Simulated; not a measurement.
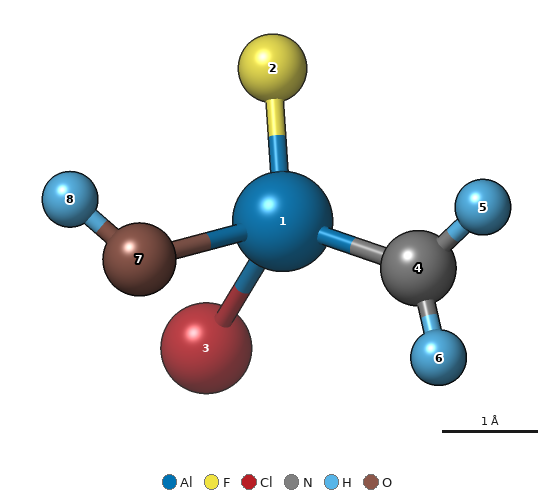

The starting structure (ball-and-stick view, seen at a tilt; atoms are numbered from 1 in the order of the input). Sticks mark near contacts. Bond lengths as drawn: Al–Cl 2.14 Å, Al–F 1.66 Å, Al–N 1.78 Å, Al–O 1.85 Å, H–N 1.01 Å and H–O 0.97 Å.

# Molecular dynamics, with input and output: AlNH₃ClOF (part 1 of 3)

AlNH₃ClOF, multiplicity 2, computed with UKS BHLYP/def2-SVP.

It belongs to a series of runs on one base structure; here: dynamics from the highest image of the converged band. Figures and captions count atoms from 1; the log counts them from 0 in places.

Output:
```
Engine: dft, aarch64-unknown-linux-gnu
Functional definition: BHLYP
  parameter a = 0.5
  exchange = (1 - a)*b88_x + a*exact_x
  correlation = lyp_c
933 factors; integrals over basis functions are off by at most 3.5e-4 eV
mean field evaluation 1: about -25401.6807 eV, gradient 5.0e1 eV
mean field evaluation 2: about -25393.3781 eV, gradient 6.7e1 eV
mean field evaluation 4: about -25411.8233 eV, gradient 6.7e0 eV
mean field evaluation 8: about -25412.1642 eV, gradient 5.2e-1 eV
mean field evaluation 16: about -25412.2092 eV, gradient 1.6e-2 eV
mean field evaluation 32: about -25412.2092 eV, gradient 2.1e-5 eV
mean field -25412.20918936 eV, -933.8814626949 hartree, gradient 2.1e-5 eV, S^2 0.761508; 4 other end points of the search recorded, 0 dependent functions left out
the calculation of the forces begins
reference -25412.20935072 eV, -933.8814686248 hartree; 29, 28 occupied and 64, 65 virtual orbitals, 933 factors
md step     0: t =     0.00 fs  T =   300.0 K  F+E_penalty+E_count = -25412.20918936 eV  E_kin = 0.232668 eV  conserved = -25411.97652136 eV  (86 SCF iters)
these checks for a lower state are left out or cut short: starts, cluster_reference, orbital_swaps, neighbouring_geometries, increment
933 factors; integrals over basis functions are off by at most 3.5e-4 eV
mean field -25412.20326570 eV, -933.8812450044 hartree, gradient 1.3e-5 eV, S^2 0.761241; 0 other end points of the search recorded, 0 dependent functions left out
the calculation of the forces begins
reference -25412.20342729 eV, -933.8812509427 hartree; 29, 28 occupied and 64, 65 virtual orbitals, 933 factors
md step     1: t =     0.50 fs  T =   292.6 K  F+E_penalty+E_count = -25412.20326570 eV  E_kin = 0.226932 eV  conserved = -25411.97633397 eV  (70 SCF iters)
[... from here on the SCF iterations and repeated set-up lines of each step are left out, up to the last step ...]
md step     2: t =     1.00 fs  T =   273.9 K  F+E_penalty+E_count = -25412.18839420 eV  E_kin = 0.212455 eV  conserved = -25411.97593917 eV  (53 SCF iters)
md step     3: t =     1.50 fs  T =   251.6 K  F+E_penalty+E_count = -25412.17065661 eV  E_kin = 0.195129 eV  conserved = -25411.97552778 eV  (63 SCF iters)
md step     4: t =     2.00 fs  T =   233.7 K  F+E_penalty+E_count = -25412.15650195 eV  E_kin = 0.181245 eV  conserved = -25411.97525728 eV  (50 SCF iters)
md step     5: t =     2.50 fs  T =   225.6 K  F+E_penalty+E_count = -25412.15021720 eV  E_kin = 0.175002 eV  conserved = -25411.97521551 eV  (61 SCF iters)
md step     6: t =     3.00 fs  T =   228.3 K  F+E_penalty+E_count = -25412.15248013 eV  E_kin = 0.177066 eV  conserved = -25411.97541419 eV  (65 SCF iters)
md step     7: t =     3.50 fs  T =   237.7 K  F+E_penalty+E_count = -25412.16016665 eV  E_kin = 0.184378 eV  conserved = -25411.97578850 eV  (62 SCF iters)
md step     8: t =     4.00 fs  T =   246.6 K  F+E_penalty+E_count = -25412.16742297 eV  E_kin = 0.191222 eV  conserved = -25411.97620067 eV  (62 SCF iters)
md step     9: t =     4.50 fs  T =   246.8 K  F+E_penalty+E_count = -25412.16789895 eV  E_kin = 0.191435 eV  conserved = -25411.97646399 eV  (50 SCF iters)
md step    10: t =     5.00 fs  T =   233.7 K  F+E_penalty+E_count = -25412.15768114 eV  E_kin = 0.181269 eV  conserved = -25411.97641243 eV  (49 SCF iters)
md step    11: t =     5.50 fs  T =   208.6 K  F+E_penalty+E_count = -25412.13778210 eV  E_kin = 0.161769 eV  conserved = -25411.97601326 eV  (47 SCF iters)
md step    12: t =     6.00 fs  T =   179.3 K  F+E_penalty+E_count = -25412.11449099 eV  E_kin = 0.139042 eV  conserved = -25411.97544940 eV  (49 SCF iters)
md step    13: t =     6.50 fs  T =   156.6 K  F+E_penalty+E_count = -25412.09647275 eV  E_kin = 0.121417 eV  conserved = -25411.97505600 eV  (50 SCF iters)
md step    14: t =     7.00 fs  T =   147.8 K  F+E_penalty+E_count = -25412.08970972 eV  E_kin = 0.114620 eV  conserved = -25411.97508963 eV  (49 SCF iters)
md step    15: t =     7.50 fs  T =   152.4 K  F+E_penalty+E_count = -25412.09369673 eV  E_kin = 0.118178 eV  conserved = -25411.97551844 eV  (47 SCF iters)
md step    16: t =     8.00 fs  T =   162.3 K  F+E_penalty+E_count = -25412.10190457 eV  E_kin = 0.125854 eV  conserved = -25411.97605063 eV  (48 SCF iters)
md step    17: t =     8.50 fs  T =   167.3 K  F+E_penalty+E_count = -25412.10611011 eV  E_kin = 0.129741 eV  conserved = -25411.97636960 eV  (48 SCF iters)
md step    18: t =     9.00 fs  T =   161.0 K  F+E_penalty+E_count = -25412.10120544 eV  E_kin = 0.124867 eV  conserved = -25411.97633824 eV  (60 SCF iters)
md step    19: t =     9.50 fs  T =   143.6 K  F+E_penalty+E_count = -25412.08742368 eV  E_kin = 0.111398 eV  conserved = -25411.97602560 eV  (59 SCF iters)
md step    20: t =    10.00 fs  T =   121.0 K  F+E_penalty+E_count = -25412.06942932 eV  E_kin = 0.093820 eV  conserved = -25411.97560897 eV  (61 SCF iters)
md step    21: t =    10.50 fs  T =   101.0 K  F+E_penalty+E_count = -25412.05363629 eV  E_kin = 0.078369 eV  conserved = -25411.97526695 eV  (63 SCF iters)
md step    22: t =    11.00 fs  T =    90.6 K  F+E_penalty+E_count = -25412.04538843 eV  E_kin = 0.070268 eV  conserved = -25411.97512052 eV  (48 SCF iters)
md step    23: t =    11.50 fs  T =    92.5 K  F+E_penalty+E_count = -25412.04699254 eV  E_kin = 0.071777 eV  conserved = -25411.97521560 eV  (62 SCF iters)
md step    24: t =    12.00 fs  T =   105.0 K  F+E_penalty+E_count = -25412.05695748 eV  E_kin = 0.081435 eV  conserved = -25411.97552202 eV  (59 SCF iters)
md step    25: t =    12.50 fs  T =   121.9 K  F+E_penalty+E_count = -25412.07049326 eV  E_kin = 0.094558 eV  conserved = -25411.97593552 eV  (47 SCF iters)
md step    26: t =    13.00 fs  T =   135.3 K  F+E_penalty+E_count = -25412.08121568 eV  E_kin = 0.104925 eV  conserved = -25411.97629048 eV  (46 SCF iters)
md step    27: t =    13.50 fs  T =   138.5 K  F+E_penalty+E_count = -25412.08378360 eV  E_kin = 0.107377 eV  conserved = -25411.97640674 eV  (47 SCF iters)
md step    28: t =    14.00 fs  T =   129.6 K  F+E_penalty+E_count = -25412.07666165 eV  E_kin = 0.100478 eV  conserved = -25411.97618320 eV  (48 SCF iters)
md step    29: t =    14.50 fs  T =   113.3 K  F+E_penalty+E_count = -25412.06354665 eV  E_kin = 0.087846 eV  conserved = -25411.97570029 eV  (49 SCF iters)
md step    30: t =    15.00 fs  T =    99.0 K  F+E_penalty+E_count = -25412.05199166 eV  E_kin = 0.076763 eV  conserved = -25411.97522873 eV  (51 SCF iters)
md step    31: t =    15.50 fs  T =    95.6 K  F+E_penalty+E_count = -25412.04923995 eV  E_kin = 0.074168 eV  conserved = -25411.97507194 eV  (102 SCF iters)
md step    32: t =    16.00 fs  T =   106.2 K  F+E_penalty+E_count = -25412.05768184 eV  E_kin = 0.082347 eV  conserved = -25411.97533462 eV  (62 SCF iters)
md step    33: t =    16.50 fs  T =   125.7 K  F+E_penalty+E_count = -25412.07329932 eV  E_kin = 0.097461 eV  conserved = -25411.97583783 eV  (48 SCF iters)
md step    34: t =    17.00 fs  T =   144.5 K  F+E_penalty+E_count = -25412.08831868 eV  E_kin = 0.112050 eV  conserved = -25411.97626848 eV  (61 SCF iters)
md step    35: t =    17.50 fs  T =   154.1 K  F+E_penalty+E_count = -25412.09592496 eV  E_kin = 0.119519 eV  conserved = -25411.97640620 eV  (59 SCF iters)
md step    36: t =    18.00 fs  T =   151.5 K  F+E_penalty+E_count = -25412.09370225 eV  E_kin = 0.117473 eV  conserved = -25411.97622967 eV  (59 SCF iters)
md step    37: t =    18.50 fs  T =   139.6 K  F+E_penalty+E_count = -25412.08411435 eV  E_kin = 0.108245 eV  conserved = -25411.97586912 eV  (49 SCF iters)
md step    38: t =    19.00 fs  T =   125.2 K  F+E_penalty+E_count = -25412.07260242 eV  E_kin = 0.097102 eV  conserved = -25411.97550035 eV  (60 SCF iters)
md step    39: t =    19.50 fs  T =   115.5 K  F+E_penalty+E_count = -25412.06486024 eV  E_kin = 0.089594 eV  conserved = -25411.97526575 eV  (46 SCF iters)
md step    40: t =    20.00 fs  T =   115.2 K  F+E_penalty+E_count = -25412.06455276 eV  E_kin = 0.089312 eV  conserved = -25411.97524075 eV  (61 SCF iters)
md step    41: t =    20.50 fs  T =   124.6 K  F+E_penalty+E_count = -25412.07207123 eV  E_kin = 0.096642 eV  conserved = -25411.97542927 eV  (52 SCF iters)
md step    42: t =    21.00 fs  T =   140.1 K  F+E_penalty+E_count = -25412.08446012 eV  E_kin = 0.108694 eV  conserved = -25411.97576602 eV  (61 SCF iters)
md step    43: t =    21.50 fs  T =   155.2 K  F+E_penalty+E_count = -25412.09648486 eV  E_kin = 0.120361 eV  conserved = -25411.97612353 eV  (49 SCF iters)
md step    44: t =    22.00 fs  T =   162.9 K  F+E_penalty+E_count = -25412.10268211 eV  E_kin = 0.126343 eV  conserved = -25411.97633948 eV  (53 SCF iters)
md step    45: t =    22.50 fs  T =   159.4 K  F+E_penalty+E_count = -25412.09989327 eV  E_kin = 0.123611 eV  conserved = -25411.97628256 eV  (64 SCF iters)
md step    46: t =    23.00 fs  T =   146.1 K  F+E_penalty+E_count = -25412.08921809 eV  E_kin = 0.113273 eV  conserved = -25411.97594475 eV  (62 SCF iters)
md step    47: t =    23.50 fs  T =   129.6 K  F+E_penalty+E_count = -25412.07601528 eV  E_kin = 0.100523 eV  conserved = -25411.97549230 eV  (63 SCF iters)
md step    48: t =    24.00 fs  T =   118.7 K  F+E_penalty+E_count = -25412.06728972 eV  E_kin = 0.092097 eV  conserved = -25411.97519265 eV  (60 SCF iters)
md step    49: t =    24.50 fs  T =   119.2 K  F+E_penalty+E_count = -25412.06764208 eV  E_kin = 0.092409 eV  conserved = -25411.97523313 eV  (49 SCF iters)
md step    50: t =    25.00 fs  T =   130.1 K  F+E_penalty+E_count = -25412.07647041 eV  E_kin = 0.100892 eV  conserved = -25411.97557874 eV  (63 SCF iters)
md step    51: t =    25.50 fs  T =   145.0 K  F+E_penalty+E_count = -25412.08848508 eV  E_kin = 0.112480 eV  conserved = -25411.97600497 eV  (64 SCF iters)
md step    52: t =    26.00 fs  T =   155.8 K  F+E_penalty+E_count = -25412.09707042 eV  E_kin = 0.120803 eV  conserved = -25411.97626758 eV  (64 SCF iters)
md step    53: t =    26.50 fs  T =   157.0 K  F+E_penalty+E_count = -25412.09801600 eV  E_kin = 0.121764 eV  conserved = -25411.97625242 eV  (66 SCF iters)
md step    54: t =    27.00 fs  T =   148.7 K  F+E_penalty+E_count = -25412.09135593 eV  E_kin = 0.115351 eV  conserved = -25411.97600505 eV  (65 SCF iters)
md step    55: t =    27.50 fs  T =   135.5 K  F+E_penalty+E_count = -25412.08077474 eV  E_kin = 0.105110 eV  conserved = -25411.97566464 eV  (64 SCF iters)
md step    56: t =    28.00 fs  T =   123.9 K  F+E_penalty+E_count = -25412.07150298 eV  E_kin = 0.096124 eV  conserved = -25411.97537943 eV  (63 SCF iters)
md step    57: t =    28.50 fs  T =   119.6 K  F+E_penalty+E_count = -25412.06798695 eV  E_kin = 0.092734 eV  conserved = -25411.97525320 eV  (65 SCF iters)
md step    58: t =    29.00 fs  T =   124.9 K  F+E_penalty+E_count = -25412.07221270 eV  E_kin = 0.096887 eV  conserved = -25411.97532567 eV  (67 SCF iters)
md step    59: t =    29.50 fs  T =   138.6 K  F+E_penalty+E_count = -25412.08305162 eV  E_kin = 0.107482 eV  conserved = -25411.97556990 eV  (67 SCF iters)
md step    60: t =    30.00 fs  T =   155.8 K  F+E_penalty+E_count = -25412.09670117 eV  E_kin = 0.120806 eV  conserved = -25411.97589531 eV  (64 SCF iters)
md step    61: t =    30.50 fs  T =   170.2 K  F+E_penalty+E_count = -25412.10815001 eV  E_kin = 0.131986 eV  conserved = -25411.97616390 eV  (65 SCF iters)
md step    62: t =    31.00 fs  T =   176.8 K  F+E_penalty+E_count = -25412.11335520 eV  E_kin = 0.137118 eV  conserved = -25411.97623697 eV  (65 SCF iters)
md step    63: t =    31.50 fs  T =   174.5 K  F+E_penalty+E_count = -25412.11135398 eV  E_kin = 0.135300 eV  conserved = -25411.97605368 eV  (65 SCF iters)
md step    64: t =    32.00 fs  T =   166.9 K  F+E_penalty+E_count = -25412.10510903 eV  E_kin = 0.129412 eV  conserved = -25411.97569677 eV  (65 SCF iters)
md step    65: t =    32.50 fs  T =   160.9 K  F+E_penalty+E_count = -25412.10016641 eV  E_kin = 0.124796 eV  conserved = -25411.97536992 eV  (104 SCF iters)
md step    66: t =    33.00 fs  T =   162.8 K  F+E_penalty+E_count = -25412.10154254 eV  E_kin = 0.126273 eV  conserved = -25411.97526949 eV  (65 SCF iters)
md step    67: t =    33.50 fs  T =   174.5 K  F+E_penalty+E_count = -25412.11076299 eV  E_kin = 0.135316 eV  conserved = -25411.97544732 eV  (67 SCF iters)
md step    68: t =    34.00 fs  T =   192.5 K  F+E_penalty+E_count = -25412.12507258 eV  E_kin = 0.149289 eV  conserved = -25411.97578316 eV  (64 SCF iters)
md step    69: t =    34.50 fs  T =   210.4 K  F+E_penalty+E_count = -25412.13924187 eV  E_kin = 0.163164 eV  conserved = -25411.97607771 eV  (66 SCF iters)
md step    70: t =    35.00 fs  T =   222.3 K  F+E_penalty+E_count = -25412.14860945 eV  E_kin = 0.172430 eV  conserved = -25411.97617919 eV  (65 SCF iters)
md step    71: t =    35.50 fs  T =   226.2 K  F+E_penalty+E_count = -25412.15145063 eV  E_kin = 0.175394 eV  conserved = -25411.97605661 eV  (64 SCF iters)
md step    72: t =    36.00 fs  T =   224.0 K  F+E_penalty+E_count = -25412.14952302 eV  E_kin = 0.173732 eV  conserved = -25411.97579141 eV  (69 SCF iters)
md step    73: t =    36.50 fs  T =   220.9 K  F+E_penalty+E_count = -25412.14686456 eV  E_kin = 0.171348 eV  conserved = -25411.97551637 eV  (62 SCF iters)
md step    74: t =    37.00 fs  T =   222.3 K  F+E_penalty+E_count = -25412.14774727 eV  E_kin = 0.172397 eV  conserved = -25411.97535031 eV  (64 SCF iters)
md step    75: t =    37.50 fs  T =   231.4 K  F+E_penalty+E_count = -25412.15480358 eV  E_kin = 0.179446 eV  conserved = -25411.97535752 eV  (64 SCF iters)
md step    76: t =    38.00 fs  T =   248.2 K  F+E_penalty+E_count = -25412.16799735 eV  E_kin = 0.192465 eV  conserved = -25411.97553238 eV  (65 SCF iters)
md step    77: t =    38.50 fs  T =   269.4 K  F+E_penalty+E_count = -25412.18471543 eV  E_kin = 0.208916 eV  conserved = -25411.97579989 eV  (60 SCF iters)
md step    78: t =    39.00 fs  T =   290.0 K  F+E_penalty+E_count = -25412.20096473 eV  E_kin = 0.224931 eV  conserved = -25411.97603367 eV  (60 SCF iters)
md step    79: t =    39.50 fs  T =   305.9 K  F+E_penalty+E_count = -25412.21334604 eV  E_kin = 0.237241 eV  conserved = -25411.97610486 eV  (60 SCF iters)
md step    80: t =    40.00 fs  T =   315.9 K  F+E_penalty+E_count = -25412.22099661 eV  E_kin = 0.245035 eV  conserved = -25411.97596140 eV  (61 SCF iters)
md step    81: t =    40.50 fs  T =   323.1 K  F+E_penalty+E_count = -25412.22629914 eV  E_kin = 0.250612 eV  conserved = -25411.97568729 eV  (52 SCF iters)
md step    82: t =    41.00 fs  T =   332.8 K  F+E_penalty+E_count = -25412.23354564 eV  E_kin = 0.258082 eV  conserved = -25411.97546331 eV  (68 SCF iters)
md step    83: t =    41.50 fs  T =   349.1 K  F+E_penalty+E_count = -25412.24621353 eV  E_kin = 0.270785 eV  conserved = -25411.97542852 eV  (66 SCF iters)
md step    84: t =    42.00 fs  T =   373.0 K  F+E_penalty+E_count = -25412.26486643 eV  E_kin = 0.289288 eV  conserved = -25411.97557861 eV  (65 SCF iters)
md step    85: t =    42.50 fs  T =   401.5 K  F+E_penalty+E_count = -25412.28717943 eV  E_kin = 0.311382 eV  conserved = -25411.97579757 eV  (49 SCF iters)
md step    86: t =    43.00 fs  T =   430.3 K  F+E_penalty+E_count = -25412.30967379 eV  E_kin = 0.333711 eV  conserved = -25411.97596231 eV  (49 SCF iters)
md step    87: t =    43.50 fs  T =   456.0 K  F+E_penalty+E_count = -25412.32965616 eV  E_kin = 0.353653 eV  conserved = -25411.97600336 eV  (47 SCF iters)
md step    88: t =    44.00 fs  T =   477.7 K  F+E_penalty+E_count = -25412.34636365 eV  E_kin = 0.370450 eV  conserved = -25411.97591396 eV  (48 SCF iters)
md step    89: t =    44.50 fs  T =   496.9 K  F+E_penalty+E_count = -25412.36110794 eV  E_kin = 0.385367 eV  conserved = -25411.97574072 eV  (48 SCF iters)
md step    90: t =    45.00 fs  T =   517.0 K  F+E_penalty+E_count = -25412.37654648 eV  E_kin = 0.400980 eV  conserved = -25411.97556694 eV  (48 SCF iters)
md step    91: t =    45.50 fs  T =   541.4 K  F+E_penalty+E_count = -25412.39537524 eV  E_kin = 0.419896 eV  conserved = -25411.97547972 eV  (46 SCF iters)
md step    92: t =    46.00 fs  T =   571.8 K  F+E_penalty+E_count = -25412.41897166 eV  E_kin = 0.443441 eV  conserved = -25411.97553040 eV  (46 SCF iters)
md step    93: t =    46.50 fs  T =   607.2 K  F+E_penalty+E_count = -25412.44660881 eV  E_kin = 0.470904 eV  conserved = -25411.97570529 eV  (46 SCF iters)
md step    94: t =    47.00 fs  T =   644.4 K  F+E_penalty+E_count = -25412.47568768 eV  E_kin = 0.499767 eV  conserved = -25411.97592102 eV  (44 SCF iters)
md step    95: t =    47.50 fs  T =   679.5 K  F+E_penalty+E_count = -25412.50304252 eV  E_kin = 0.526989 eV  conserved = -25411.97605380 eV  (44 SCF iters)
md step    96: t =    48.00 fs  T =   710.2 K  F+E_penalty+E_count = -25412.52682218 eV  E_kin = 0.550812 eV  conserved = -25411.97601014 eV  (39 SCF iters)
md step    97: t =    48.50 fs  T =   737.6 K  F+E_penalty+E_count = -25412.54784109 eV  E_kin = 0.572027 eV  conserved = -25411.97581362 eV  (40 SCF iters)
md step    98: t =    49.00 fs  T =   765.3 K  F+E_penalty+E_count = -25412.56914126 eV  E_kin = 0.593516 eV  conserved = -25411.97562525 eV  (38 SCF iters)
md step    99: t =    49.50 fs  T =   796.8 K  F+E_penalty+E_count = -25412.59357610 eV  E_kin = 0.617951 eV  conserved = -25411.97562490 eV  (38 SCF iters)
md step   100: t =    50.00 fs  T =   832.1 K  F+E_penalty+E_count = -25412.62120295 eV  E_kin = 0.645368 eV  conserved = -25411.97583517 eV  (39 SCF iters)
md step   101: t =    50.50 fs  T =   867.6 K  F+E_penalty+E_count = -25412.64897289 eV  E_kin = 0.672881 eV  conserved = -25411.97609143 eV  (37 SCF iters)
md step   102: t =    51.00 fs  T =   898.6 K  F+E_penalty+E_count = -25412.67311474 eV  E_kin = 0.696909 eV  conserved = -25411.97620577 eV  (37 SCF iters)
md step   103: t =    51.50 fs  T =   922.9 K  F+E_penalty+E_count = -25412.69190583 eV  E_kin = 0.715777 eV  conserved = -25411.97612913 eV  (35 SCF iters)
md step   104: t =    52.00 fs  T =   942.0 K  F+E_penalty+E_count = -25412.70648930 eV  E_kin = 0.730541 eV  conserved = -25411.97594803 eV  (36 SCF iters)
md step   105: t =    52.50 fs  T =   959.2 K  F+E_penalty+E_count = -25412.71967567 eV  E_kin = 0.743903 eV  conserved = -25411.97577302 eV  (39 SCF iters)
md step   106: t =    53.00 fs  T =   978.1 K  F+E_penalty+E_count = -25412.73426832 eV  E_kin = 0.758605 eV  conserved = -25411.97566365 eV  (36 SCF iters)
md step   107: t =    53.50 fs  T =  1001.1 K  F+E_penalty+E_count = -25412.75206272 eV  E_kin = 0.776429 eV  conserved = -25411.97563354 eV  (36 SCF iters)
md step   108: t =    54.00 fs  T =  1028.7 K  F+E_penalty+E_count = -25412.77353437 eV  E_kin = 0.797849 eV  conserved = -25411.97568548 eV  (36 SCF iters)
md step   109: t =    54.50 fs  T =  1059.8 K  F+E_penalty+E_count = -25412.79777962 eV  E_kin = 0.821965 eV  conserved = -25411.97581468 eV  (36 SCF iters)
md step   110: t =    55.00 fs  T =  1091.7 K  F+E_penalty+E_count = -25412.82266109 eV  E_kin = 0.846681 eV  conserved = -25411.97598030 eV  (35 SCF iters)
md step   111: t =    55.50 fs  T =  1121.0 K  F+E_penalty+E_count = -25412.84552765 eV  E_kin = 0.869439 eV  conserved = -25411.97608914 eV  (41 SCF iters)
md step   112: t =    56.00 fs  T =  1145.8 K  F+E_penalty+E_count = -25412.86468835 eV  E_kin = 0.888657 eV  conserved = -25411.97603176 eV  (41 SCF iters)
```

Cost: the BHLYP/def2-SVP dynamics run behind this (8 atoms in its input) took 7.7 min of wall time on 4 threads of Arm Neoverse V1, with a peak memory of 0.28 GiB. Command: `dft run input.yaml --threads 4 --pin off --max-ram 5120MiB --backend cpu --events-out ev --progress --plain --runs-dir out`. The host was shared, and the program was a development build.
